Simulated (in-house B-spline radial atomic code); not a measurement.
The U⁹⁺ ion; electrons: [Xe] 4f14 5d10 6s2 6p3 (high spin). Method: scalar-relativistic (spin-free one-electron X2C) AM05, spin-polarised, spherical fractional occupations, Fermi nucleus, basis-set limit; computed with an in-house B-spline radial code. Radial functions and radii carry no picture-change correction.

```
Z = 92
electrons = 83.0
configuration = [Xe] 4f14 5d10 6s2 6p3
hamiltonian = x2c
method = am05
spin_polarised = True
nucleus = fermi
rms_radius = 5.8571
mass_number = 238
atomic_mass = 238.050786936
speed_of_light = 137.035999084
```

Wanted: the number of electrons inside radius r (solid) and the radial density 4πr²ρ (dashed).

The count levels off at 83 electrons. Half of them lie within 0.306 bohr, 90 % within 1.00 bohr and 99 % within 1.91 bohr. The radial density has minima at 0.017, 0.074 and 0.21 bohr, where the count stands at 2.0, 10.9 and 30.2; these part the shells that the density resolves.

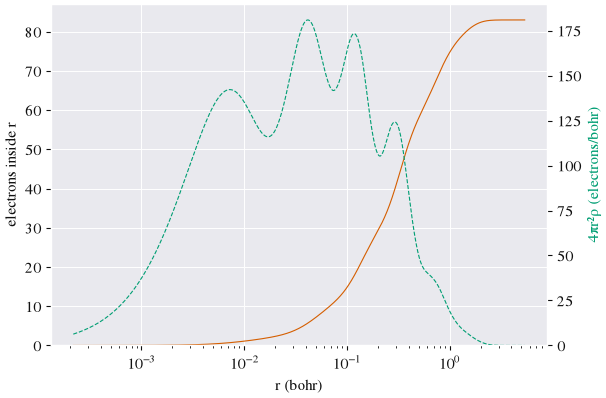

Cost: the run behind this took 0.34 s on one thread (processor not recorded).
